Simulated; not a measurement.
# Electroresistance of Zr/AlN/NbC, part 3 of 8

Both polarities of the barrier in Zr/AlN/NbC, relaxed and compared. The lower electrode is Zr hcp(0001), the upper one NbC rock salt(111); the barrier is AlN wurtzite(0001) (whole bilayers). In the first transport cell, after relaxation, the nearest pair of electrode and barrier is Zr–N at 2.50 Å, at a slant, at the lower face and C–N at 2.42 Å, along the normal, at the upper one. All share a net of side 3.13 Å, which strains the lower electrode by -3.1 %, the upper one by -1.6 % and the barrier by +0.0 %, against typed lattice constants near PBE's. The first steps treat the bulk electrodes alone.

PBE DFT, plane waves, PAW files (the session's first sound run).

So far: Set-up; Layer spacing of the electrode, 2 atoms, electrode Zr hcp(0001); The strained electrode, 6 atoms, electrode NbC rock salt(111).

## 4. Relaxing the interfaces, box 38.8 Å, polarity N face on the lower electrode

System of this step: Zr/AlN/NbC. The cell holds 16 atoms: 4 Zr, 4 N, 4 Al, 2 C and 2 Nb. Its edges and angles: a = 3.130 Å, b = 3.130 Å, c = 38.829 Å, α = 90.0°, β = 90.0°, γ = 120.0°. Vacuum lies along c.

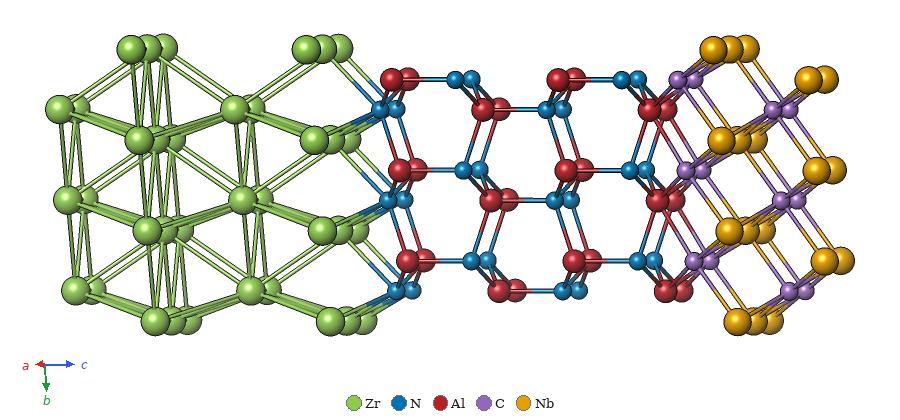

The cell of this step (zirconium green, nitrogen blue, aluminium red, carbon purple, niobium orange). Bonds to atoms that aren't drawn are left out. 2×3×1 cells are drawn. Some periodic images of atoms are drawn too.

The starting distances are typed guesses, too rough for a quantity that is exponential in distance. A short slab in vacuum serves: only the barrier and the layers next to it are taken over, and later cells can add or drop layers in the barrier's middle. The dipole correction removes the field that unlike faces would set up across the vacuum.

The input, input.yaml:

```yaml
crystal:
  lattice:
    - [3.13, 0.0, 0.0]
    - [-1.565, 2.7106595138, 0.0]
    - [0.0, 0.0, 38.8290754038]
  atoms:
    - { symbol: Zr, position: [0.33333333, 0.66666667, 0.2060311742] }
    - { symbol: Zr, position: [0.0, 0.0, 0.2740477738] }
    - { symbol: Zr, position: [0.33333333, 0.66666667, 0.3420643733] }
    - { symbol: Zr, position: [0.0, 0.0, 0.4100809728] }
    - { symbol: "N", position: [0.33333333, 0.66666667, 0.4549435415] }
    - { symbol: Al, position: [0.66666667, 0.33333333, 0.4701991198] }
    - { symbol: "N", position: [0.66666667, 0.33333333, 0.5195858224] }
    - { symbol: Al, position: [0.33333333, 0.66666667, 0.5348414007] }
    - { symbol: "N", position: [0.33333333, 0.66666667, 0.5842281034] }
    - { symbol: Al, position: [0.66666667, 0.33333333, 0.5994836816] }
    - { symbol: "N", position: [0.66666667, 0.33333333, 0.6488703843] }
    - { symbol: Al, position: [0.33333333, 0.66666667, 0.6641259626] }
    - { symbol: C, position: [0.66666667, 0.33333333, 0.692455249] }
    - { symbol: Nb, position: [0.0, 0.0, 0.7262931079] }
    - { symbol: C, position: [0.33333333, 0.66666667, 0.7601309668] }
    - { symbol: Nb, position: [0.66666667, 0.33333333, 0.7939688258] }
kpoints:
  mp_grid: { grid: [8, 8, 1] }
scf:
  occupations: { method: fermi_dirac, width: 0.1 }
  max_iter: 150
hamiltonian:
  xc: pbe
efield:
  axis: 3
  dipole_correction: true
relax:
  f_tol: 0.04
  max_steps: 90
output:
  forces: true
```

Launch:

```bash
> dft run input.yaml --threads 4 --pin off --max-ram 12288MiB --backend cpu --events-out ev --progress --plain --runs-dir out
```

Numbers of over 12 decimals in the logs are rounded to 6 here.

Output:

```text
[...]
Crystal: 16 atoms, lattice volume = 329.440 Å³
Basis set: ecut = 420 eV, 6381 PW (Γ), exchange–correlation on 48×48×540 points (8 copies of the dense FFT grid, shifted against one another)
Bands: 73, of which v1, the nominal top of the filled ones, is band 57 counted from 1 (56 counted from 0)
Symmetry: 6 space group operations
[...]
k-points: 10 of 64 (time reversal used)
[...]
SCF iter   1: F=—  HF=-30035.590917 eV  |F-HF|=—  |Δ(HF+E_count)|=         —  Δρ=1.60e-2  dr2=1.43e2  ethr=1.77e-3  p=-0.039 e·Å  D=-2.15e-2 V/Å  ΔV_dip=0.84 eV  dr2_dipole=1.51e2  V_vac-E_F(+/−)=5.10/4.27 eV  ⟨swp⟩=11.1  Hψ=3897  notcnv=0
efield: sawtooth ramp at fractional position 0.9500 (placed from the atoms, in the widest stretch of the axis that holds none; the zero of the levels goes with the place), width 0.1000; the density the first Hamiltonian is built on has a dipole p = -0.039 e·Å; the dipole correction subtracts the counter field D = -2.15e-2 V/Å, which shifts the + side's vacuum level by +0.84 eV against the − side's; the planar-averaged density in the ramp window peaks in size at 9.1e-5 e/Å³
[...]
SCF iter   2: F=—  HF=-30043.344753 eV  |F-HF|=—  |Δ(HF+E_count)|=    7.75e0  Δρ=6.51e-2  dr2=1.33e3  ethr=1.77e-3  p=-0.013 e·Å  D=-7.39e-3 V/Å  ΔV_dip=0.29 eV  dr2_dipole=7.14e2  V_vac-E_F(+/−)=5.30/5.01 eV  ⟨swp⟩=11.7  Hψ=2599  notcnv=1  defer=7  recentre
[...]
SCF iter  12: F=-30034.809682 eV  HF=-30034.809682 eV  |F-HF|=3.07e-7  |Δ(HF+E_count)|=   8.94e-8  Δρ=4.86e-6  dr2=2.03e-7  ethr=3.51e-8  p=-0.029 e·Å  D=-1.57e-2 V/Å  ΔV_dip=0.61 eV  dr2_dipole=1.40e-7  V_vac-E_F(+/−)=4.83/4.22 eV  ⟨swp⟩=4.3  Hψ=1823  notcnv=0
WARN: efield: at this solve's end the planar-averaged density reaches 2.19e-5 e/Å³ inside the ramp window [0.9242, 0.0758] (bound 1e-5 e/Å³); the window's nearer edge stands 5.06 Å from this solve's nearest atom along the axis. Its work functions, free energy, forces, stress, dipole, levels and responses can be off, and this figure does not tell by how much. A short vacuum, a low `basis.ecutwfc` or `basis.ecutrho_ratio` and negative occupations (`scf.occupations.method`) can put density there. See the manual's quickstart, § The vacuum guard
SCF 1 converged in 12 iterations: F = -30034.809682 eV  dr2 = 2.03e-7
[...]
relax step   1: F+E_penalty+E_count = -30034.80968215 eV  Δ(F+E_penalty+E_count) = +0.000e0 eV  max|allowed force component| = 3.056e0 eV/Å  Δτ_max = 0.0000 Å  (12 SCF iters, dr2 threshold 4.00e-5 eV, accepted)
[...]
SCF iter   1: F=—  HF=-30035.553241 eV  |F-HF|=—  |Δ(HF+E_count)|=         —  Δρ=1.32e-2  dr2=1.57e1  ethr=3.10e-3  p=-0.029 e·Å  D=-1.57e-2 V/Å  ΔV_dip=0.61 eV  dr2_dipole=1.89e0  V_vac-E_F(+/−)=4.89/4.28 eV  ⟨swp⟩=7.7  Hψ=2206  notcnv=0  defer=1
efield: sawtooth ramp at fractional position 0.9500 (handed on by an earlier solve), width 0.1000; the density the first Hamiltonian is built on has a dipole p = -0.029 e·Å; the dipole correction subtracts the counter field D = -1.57e-2 V/Å, which shifts the + side's vacuum level by +0.61 eV against the − side's; the planar-averaged density in the ramp window peaks in size at 2.2e-5 e/Å³
[...]
SCF iter   2: F=—  HF=-30035.328908 eV  |F-HF|=—  |Δ(HF+E_count)|=   2.24e-1  Δρ=5.11e-3  dr2=6.40e-1  ethr=3.10e-3  p=-0.022 e·Å  D=-1.20e-2 V/Å  ΔV_dip=0.47 eV  dr2_dipole=2.93e-2  V_vac-E_F(+/−)=4.69/4.22 eV  ⟨swp⟩=2.1  Hψ=1154  notcnv=0  defer=1
[...]
SCF iter   7: F=-30035.298682 eV  HF=-30035.298719 eV  |F-HF|=3.70e-5  |Δ(HF+E_count)|=   1.17e-6  Δρ=4.27e-5  dr2=2.83e-5  ethr=8.77e-8  p=-0.018 e·Å  D=-1.01e-2 V/Å  ΔV_dip=0.39 eV  dr2_dipole=1.75e-5  V_vac-E_F(+/−)=4.64/4.25 eV  ⟨swp⟩=3.1  Hψ=2828  notcnv=0
[...]
SCF 2 converged in 7 iterations: F = -30035.298682 eV  dr2 = 2.83e-5
relax step   2: F+E_penalty+E_count = -30035.29868205 eV  Δ(F+E_penalty+E_count) = -4.890e-1 eV  max|allowed force component| = 2.044e0 eV/Å  Δτ_max = 0.1924 Å  (7 SCF iters, dr2 threshold 1.00e-4 eV, accepted)
SCF iter   1: F=—  HF=-30035.642734 eV  |F-HF|=—  |Δ(HF+E_count)|=         —  Δρ=9.52e-3  dr2=5.90e0  ethr=3.10e-3  p=-0.018 e·Å  D=-1.01e-2 V/Å  ΔV_dip=0.39 eV  dr2_dipole=5.50e0  V_vac-E_F(+/−)=4.70/4.31 eV  ⟨swp⟩=4.1  Hψ=1710  notcnv=0  defer=1
[...]
SCF iter   7: F=-30035.501698 eV  HF=-30035.501718 eV  |F-HF|=1.99e-5  |Δ(HF+E_count)|=   5.64e-5  Δρ=8.21e-5  dr2=2.62e-5  ethr=8.77e-8  p=-0.018 e·Å  D=-1.02e-2 V/Å  ΔV_dip=0.39 eV  dr2_dipole=3.74e-6  V_vac-E_F(+/−)=4.63/4.24 eV  ⟨swp⟩=3.4  Hψ=2898  notcnv=0
[...]
SCF 3 converged in 7 iterations: F = -30035.501698 eV  dr2 = 2.62e-5
relax step   3: F+E_penalty+E_count = -30035.50169771 eV  Δ(F+E_penalty+E_count) = -2.030e-1 eV  max|allowed force component| = 1.494e0 eV/Å  Δτ_max = 0.1227 Å  (7 SCF iters, dr2 threshold 1.00e-4 eV, accepted)
[... from here on, the SCF cycles and remarks between the steps are left out ...]
relax step   4: F+E_penalty+E_count = -30035.70332059 eV  Δ(F+E_penalty+E_count) = -2.016e-1 eV  max|allowed force component| = 1.489e0 eV/Å  Δτ_max = 0.1515 Å  (8 SCF iters, dr2 threshold 1.00e-4 eV, accepted)
relax step   5: F+E_penalty+E_count = -30035.95779287 eV  Δ(F+E_penalty+E_count) = -2.545e-1 eV  max|allowed force component| = 1.332e0 eV/Å  Δτ_max = 0.1946 Å  (8 SCF iters, dr2 threshold 1.00e-4 eV, accepted)
relax step   6: F+E_penalty+E_count = -30035.76223180 eV  Δ(F+E_penalty+E_count) = +1.956e-1 eV  max|allowed force component| = 2.492e0 eV/Å  Δτ_max = 0.1169 Å  (8 SCF iters, dr2 threshold 1.00e-4 eV, rejected (line search))
relax step   7: F+E_penalty+E_count = -30036.06618415 eV  Δ(F+E_penalty+E_count) = -1.084e-1 eV  max|allowed force component| = 3.873e-1 eV/Å  Δτ_max = 0.0571 Å  (11 SCF iters, accepted)
relax step   8: F+E_penalty+E_count = -30036.07999019 eV  Δ(F+E_penalty+E_count) = -1.381e-2 eV  max|allowed force component| = 3.433e-1 eV/Å  Δτ_max = 0.0946 Å  (8 SCF iters, dr2 threshold 1.27e-5 eV, accepted)
relax step   9: F+E_penalty+E_count = -30036.08500957 eV  Δ(F+E_penalty+E_count) = -5.019e-3 eV  max|allowed force component| = 1.487e-1 eV/Å  Δτ_max = 0.0279 Å  (7 SCF iters, dr2 threshold 9.96e-6 eV, accepted)
relax step  10: F+E_penalty+E_count = -30036.08697763 eV  Δ(F+E_penalty+E_count) = -1.968e-3 eV  max|allowed force component| = 5.302e-2 eV/Å  Δτ_max = 0.0095 Å  (7 SCF iters, dr2 threshold 4.15e-6 eV, accepted)
SCF iter   1: F=—  HF=-30036.087740 eV  |F-HF|=—  |Δ(HF+E_count)|=         —  Δρ=3.72e-4  dr2=8.00e-3  ethr=6.88e-5  p=-0.018 e·Å  D=-9.70e-3 V/Å  ΔV_dip=0.38 eV  dr2_dipole=1.99e-4  V_vac-E_F(+/−)=4.61/4.23 eV  ⟨swp⟩=2.1  Hψ=1045  notcnv=0  defer=6
[...]
SCF iter   8: F=-30036.087231 eV  HF=-30036.087231 eV  |F-HF|=1.99e-8  |Δ(HF+E_count)|=   2.58e-8  Δρ=1.63e-6  dr2=2.38e-8  ethr=8.77e-11  p=-0.018 e·Å  D=-9.70e-3 V/Å  ΔV_dip=0.38 eV  dr2_dipole=1.05e-9  V_vac-E_F(+/−)=4.61/4.23 eV  ⟨swp⟩=4.3  Hψ=2213  notcnv=0
[...]
SCF 11 converged in 8 iterations: F = -30036.087231 eV  dr2 = 2.38e-8
relax step  11: F+E_penalty+E_count = -30036.08723093 eV  Δ(F+E_penalty+E_count) = -2.533e-4 eV  max|allowed force component| = 1.827e-2 eV/Å  Δτ_max = 0.0076 Å  (8 SCF iters, accepted)
SCF converged after 8 iterations
Free energy (F): -30036.087231 eV
[...]
Internal energy: -30035.787537 eV  (E = F + TS)
E sigma→0 (E₀):  -30035.937384 eV
Entropy (-TS):   -0.299694 eV (-18.731 meV/atom)
Fermi energy:    7.446196 eV
Dipole field:    D = -0.009736 V/Å  (p = -0.017726 e·Å, saw-weighted, corrected)
Work function:   Φ+ = 4.6107 eV   Φ− = 4.2328 eV
Levels:          The Fermi level and band energies are counted from a zero that moves with the ramp; work functions are not
Vacuum region:   at the solve's end the planar-averaged density reaches 3.66e-5 e/Å³ inside the ramp window [0.9242, 0.0758] (bound 1e-5 e/Å³)
[...]
--- Forces (eV/Å), atoms counted from 1 ---
  atom   1  Zr     0.00000000    -0.00000000    -0.00044788
  atom   2  Zr     0.00000000     0.00000000     0.00608988
  atom   3  Zr    -0.00000000    -0.00000000    -0.00827562
  atom   4  Zr     0.00000000     0.00000000     0.00117247
  atom   5  N      0.00000000     0.00000000     0.01080501
  atom   6  Al    -0.00000000    -0.00000000    -0.01236906
  atom   7  N     -0.00000000     0.00000000     0.01052008
  atom   8  Al     0.00000000     0.00000000    -0.00781379
  atom   9  N      0.00000000    -0.00000000    -0.00048517
  atom  10  Al     0.00000000    -0.00000000     0.00616937
  atom  11  N      0.00000000    -0.00000000    -0.01827650
  atom  12  Al     0.00000000     0.00000000     0.01591402
  atom  13  C      0.00000000    -0.00000000     0.01040496
  atom  14  Nb     0.00000000    -0.00000000    -0.00781974
  atom  15  C      0.00000000     0.00000000    -0.00275865
  atom  16  Nb     0.00000000    -0.00000000    -0.00290722
  max |Σ_I F_I| component: 7.78e-5 eV/Å
--- Relaxed structure (11 steps of the walk, 10 accepted, 0 SCFs on fresh bases) ---
  F+E_penalty+E_count = -30036.08723093 eV   max|allowed force component| = 1.827e-2 eV/Å
  atoms:
    - { symbol: Zr, position: [0.333333, 0.666667, 0.200732] }
    - { symbol: Zr, position: [-3.929741318699553e-17, -2.077071054256339e-17, 0.265408] }
    - { symbol: Zr, position: [0.333333, 0.666667, 0.335103] }
    - { symbol: Zr, position: [-3.8405922098322824e-17, -1.8987728365217807e-17, 0.404805] }
    - { symbol: N, position: [0.333333, 0.666667, 0.449202] }
    - { symbol: Al, position: [0.666667, 0.333333, 0.467199] }
    - { symbol: N, position: [0.666667, 0.333333, 0.515294] }
    - { symbol: Al, position: [0.333333, 0.666667, 0.532195] }
    - { symbol: N, position: [0.333333, 0.666667, 0.580428] }
    - { symbol: Al, position: [0.666667, 0.333333, 0.597395] }
    - { symbol: N, position: [0.666667, 0.333333, 0.645672] }
    - { symbol: Al, position: [0.333333, 0.666667, 0.665820] }
    - { symbol: C, position: [0.666667, 0.333333, 0.707901] }
    - { symbol: Nb, position: [-3.418615708733226e-17, -1.0548198343236189e-17, 0.736937] }
    - { symbol: C, position: [0.333333, 0.666667, 0.774377] }
    - { symbol: Nb, position: [0.666667, 0.333333, 0.802884] }
```

Wall time 65 s (4 threads of Arm Neoverse V1, shared host); peak memory 0.94 GiB.

The steps of the relaxation:

```csv
step,energy less that of the first step (eV),largest force component (eV/Å)
1,0.0000,3.0563
2,-0.4890,2.0437
3,-0.6920,1.4944
4,-0.8936,1.4887
5,-1.1481,1.3317
6,-0.9526,2.4922
7,-1.2565,0.3873
8,-1.2703,0.3433
9,-1.2753,0.1487
10,-1.2773,0.0530
11,-1.2775,0.0183
```

Relaxation step 6 was tried and not accepted.

The run keeps the 6 symmetry operations that it works with, so distortions that break them were not tested.

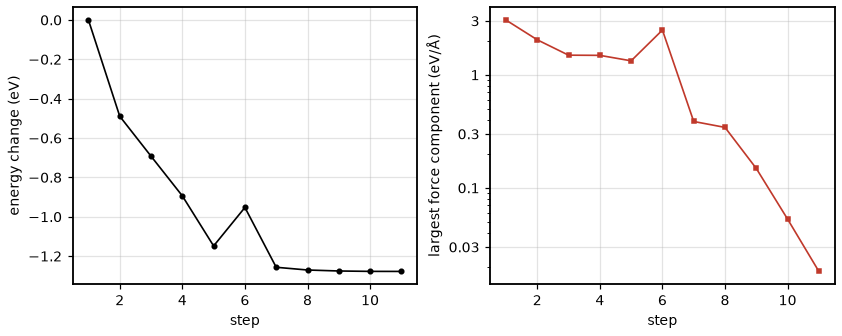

Energy and largest force along the relaxation.

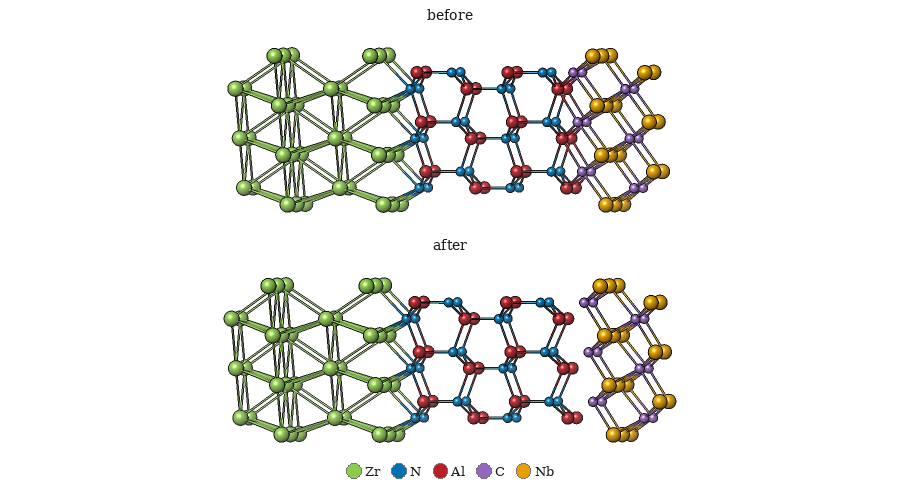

The structure before and after the relaxation, drawn at the same scale. Bonds to atoms that aren't drawn are left out.

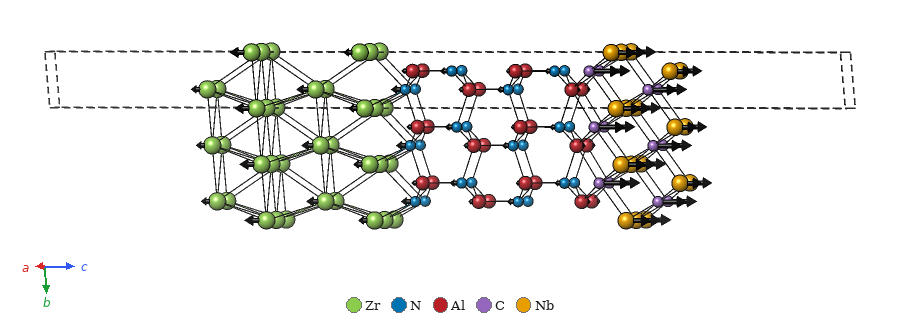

Displacements in the relaxation, exaggerated; the longest in the cell stands for 0.60 Å. Bonds to atoms that aren't drawn are left out. 2×3×1 cells are drawn. Some periodic images of atoms are drawn too.

The atoms that moved most (Å):

```
atom     dx     dy      dz  length
 C13  0.000  0.000   0.600   0.600
 C15  0.000  0.000   0.553   0.553
Nb14  0.000  0.000   0.413   0.413
Nb16  0.000  0.000   0.346   0.346
 Zr2  0.000  0.000  -0.335   0.335
 Zr3  0.000  0.000  -0.270   0.270
  N5  0.000  0.000  -0.223   0.223
 Zr1  0.000  0.000  -0.206   0.206
```

This step gave:

```
free energy  : -30036.0872 eV
Fermi energy : 7.446 eV
```

The largest force component on a free atom ends at 0.018 eV/Å. At one or more of this run's solves the program warned of density in the dipole ramp over its bound, where dipole, forces and levels can be off.

(Continued in part 4 of 8.)

[Logs are printed without paths, hosts, clocks, repeated set-up lines and the standing remarks that a program may print on its own settings, such as how far it seeks lower states.]

[Hosts, paths, dates, database ids (printed as entryN), source tags and the programs' standing remarks are cut or masked in the printed files.]
